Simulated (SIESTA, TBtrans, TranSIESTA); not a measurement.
# Green-function transport: 5 Rh atoms in a K chain (relaxed at zero bias, lead layers held), part 4 of 4

A study of how the conductance of 5 Rh atoms in a K chain (relaxed at zero bias, lead layers held) changes with the level of theory. The current runs along the third cell vector; the first and last atoms are layers of the leads.

SIESTA 5.4.2, TranSIESTA 5.4.2 and TBtrans 5.4.2; PBE, numerical atomic orbitals (DZP), PseudoDojo norm-conserving files converted to PSML; other levels are named step by step (the session's first sound run).

So far, conductance (G₀): step 5 (T(E) at 0 V, case PBE, DZP) 0.748; step 7 (T(E) at 0 V, case energy shift 0.02 Ry) 0.687; step 9 (transmission at zero bias, case two zetas on s and p semicore shells) 0.838; step 11 (transmission at zero bias, case basis TZP) 0.719. Also open channels of the lead: 1.000 in steps 5, 7, 9 and 11.

## 13. T(E) at 0 V, case basis SZ

This step: PBE, numerical atomic orbitals (SZ), PseudoDojo norm-conserving files converted to PSML; open system by non-equilibrium Green functions (TBtrans 5.4.2).

TBT.fdf reads:

```
TS.Voltage 0 eV
%block TBT.k
  1 0 0 0.0
  0 1 0 0.0
  0 0 1 0.0
%endblock TBT.k
%block TBT.Contour.line
  from -2.0125 eV to 2.0125 eV
  delta 0.025 eV
  method mid-rule
%endblock TBT.Contour.line
TBT.T.Bulk true
TBT.DOS.Gf true
TBT.T.Eig 3
TBT.Elecs.Eta 0.0001 eV
TBT.DOS.A true
TBT.Current.Orb true
%include DEV.fdf
```

Run with:

```bash
$ OMP_NUM_THREADS=1 mpirun -n 4 tbtrans TBT.fdf > sz.tbt0.out
```

Log:

```text
[set-up: chosen lines alone; mixer, timer, moment and ruler lines and repeats of a warning are left out throughout]
                           *  WELCOME TO TBtrans  *
reinit: Reading from file TBT.fdf
reinit: System Label: DEV
tbt: Number of transport k-points = 1
tbt: Electronic temperature (reference)             =  300.0000 K
tbt: No applied bias
tbt:           >> Electrodes <<
tbt: >> Left
tbt:   Chemical shift                               =    0.000000 eV
tbt:   Electronic temperature                       =  300.000000 K
[...]
tbt:   Electronic temperature                       =  300.000000 K
tbt:   Electrode self-energy imaginary Eta          =  0.1000E-03 eV
ts:              >> TBtrans contour <<
 Left principal cell is perfect!
 Right principal cell is perfect!
Region (9): [A]-device
  [ 3 -- 11 ]
  [ 1 -- 2 ]
  [ 3 -- 4 ]
  [ 12 -- 13 ]
  [ 10 -- 11 ]
Region (5): [TRI] device region
tbt: [memory] sum of electrode and sparse: 136.312 kB
tbt: Estimated file size of DEV.TBT.nc: 1.583 MB
[...]
Currents (ensure entire Fermi function window):
Left -> Right, V [V] / I [A]:  0.00000     V /  0.00000     A
Left -> Right, V [V] / P [W]:  0.00000     V /  0.00000     W
```

Wall time 0.64 s (4 MPI ranks of Arm Neoverse V1, shared host); peak memory 0.21 GiB.

One spin; set to 0 where a lead has no channel. The transmission by energy, zero at the Fermi level:

```tsv
energy (eV)	transmission
-2.0000	0
-1.7500	0
-1.5000	0
-1.2500	0
-1.0000	0
-0.7500	0
-0.5000	0.410
-0.2500	0.873
-0.1250	0.995
0.0000	0.485
0.2500	0.813
0.5000	0.917
0.6000	0.940
0.7500	0.994
1.0000	0.993
1.2500	0.991
1.4500	1.000
1.5000	0.999
1.7500	0.873
2.0000	0.0394
```

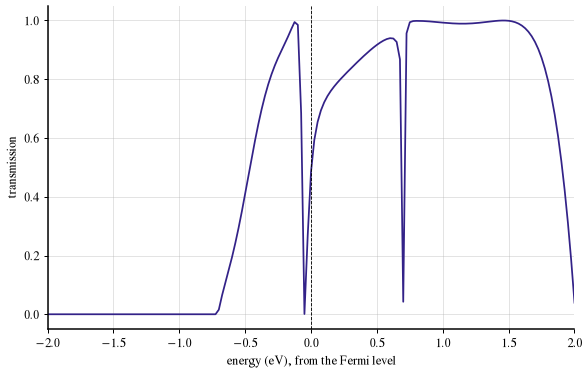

Transmission, plotted against energy.

The conductance is 0.443 G0, 0.59 times that of the case PBE, DZP.

## 14. The ladder of levels

This step: transmission of one junction over levels of basis, functional and code, with cost (SIESTA post-processed).

The levels are set side by side. They share one geometry, unless a row names other leads, so they differ by the settings that each row names.

Times from shared hosts. Ladder, by row:

```tsv
level	program	T at E_F, sum over listed spins	conductance (G0)	r.m.s. of T(E) from the first row	core-minutes, all zero-bias steps
PBE, DZP	TBtrans	0.328	0.7477	0	4.14
energy shift 0.02 Ry	TBtrans	0.7065	0.687	0.1604	5.93
two zetas on s and p semicore shells	TBtrans	0.7501	0.8383	0.03956	4.66
basis TZP	TBtrans	0.2379	0.7188	0.01045	4.16
basis SZ	TBtrans	0.4854	0.443	0.3156	4.94
```

1e-10 stands for smaller values and for energies where a level's lead has no channel. Transmission against energy, zero at the Fermi level:

```tsv
energy (eV)	PBE, DZP	energy shift 0.02 Ry	two zetas on s and p semicore shells	basis TZP	basis SZ
-2.0000	1.0e-10	1.0e-10	1.0e-10	1.0e-10	1.0e-10
-1.7500	1.0e-10	1.0e-10	1.0e-10	1.0e-10	1.0e-10
-1.5000	1.0e-10	1.0e-10	1.0e-10	1.0e-10	1.0e-10
-1.2500	1.0e-10	1.0e-10	1.0e-10	1.0e-10	1.0e-10
-1.0000	1.0e-10	1.0e-10	1.0e-10	1.0e-10	1.0e-10
-0.7500	1.0e-10	1.0e-10	1.0e-10	1.0e-10	1.0e-10
-0.5000	0.0981	0.339	0.0961	0.0987	0.410
-0.3250	0.459	0.998	0.501	0.459	0.782
-0.2500	0.710	0.930	0.770	0.709	0.873
-0.1250	0.987	0.793	0.999	0.986	0.995
-0.1000	0.999	0.769	0.997	0.999	0.985
0.0000	0.328	0.706	0.750	0.238	0.485
0.2500	0.582	0.548	0.551	0.585	0.813
0.5000	0.494	0.575	0.486	0.491	0.917
0.7500	0.572	0.735	0.587	0.552	0.994
1.0000	0.760	0.922	0.790	0.746	0.993
1.2500	0.914	0.998	0.943	0.904	0.991
1.3000	0.935	1.000	0.962	0.926	0.993
1.5000	0.989	0.941	1.000	0.986	0.999
1.5750	1.000	0.780	0.983	0.998	0.989
1.6000	0.997	0.566	0.917	1.000	0.983
1.7500	0.00124	0.00239	0.00129	0.00114	0.873
2.0000	0.00732	0.0167	0.00762	0.00676	0.0394
```

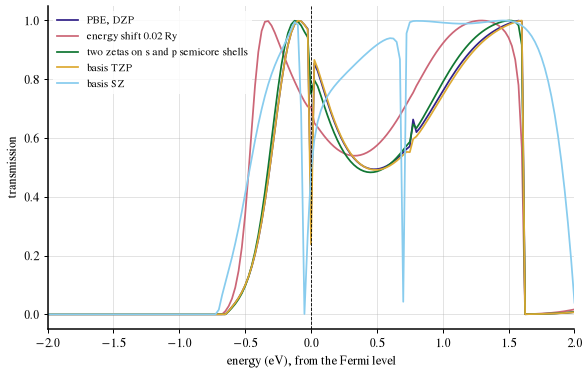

Transmission, plotted against energy.

## 15. Summary of results

| Item | Value |
| --- | --- |
| conductance, PBE, DZP | 0.748 G₀ |
| conductance, energy shift 0.02 Ry | 0.687 G₀ |
| conductance, two zetas on s and p semicore shells | 0.838 G₀ |
| conductance, basis TZP | 0.719 G₀ |
| conductance, basis SZ | 0.443 G₀ |
| largest force component left on a free atom in the relaxation shown, at its settings | 0.0173 eV/Å |

The conductance is 0.748 G0 by PBE, DZP and spans 0.443 (basis SZ) to 0.838 G0 (two zetas on s and p semicore shells) over the 5 levels of the ladder counted here; side tests aren't counted. So the choice matters moderately. In the case PBE, DZP the junction passes 75 % of what the lead's channels allow. Among rungs that give a conductance the cost spans 4.1 to 5.9 core-minutes on shared hosts, where costs within about 30 % count as alike and the number of cycles enters too; among the ladder's rungs the cheapest within 10 % of the conductance by PBE, DZP is PBE, DZP or basis TZP, a match at the Fermi level that need not hold over the whole curve. No spin polarisation was allowed, although thin structures of Rh can carry moments. In the first case T(E) lies between 0.33 and 1.00 within 0.08 eV of the Fermi level, so small shifts of the levels move the conductance much. The leads are evenly spaced chains of single atoms, an idealisation: real ones can dimerise or buckle, and some carry moments. Of the session's 20 records, 7 are not shown: repeated electrode runs and relaxations, cycles of the same form as earlier ones, some side tests of settings, or summaries that rest on unsound runs.

[Logs are printed without paths, hosts, clocks, repeated set-up lines and the standing remarks that a program may print on its own settings, such as how far it seeks lower states.]

[Hosts, paths, dates, database ids (printed as entryN), source tags and the programs' standing remarks are cut or masked in the printed files.]

[The hand estimate by Mott's formula is printed only where it lies within 25 % of the full integral.]
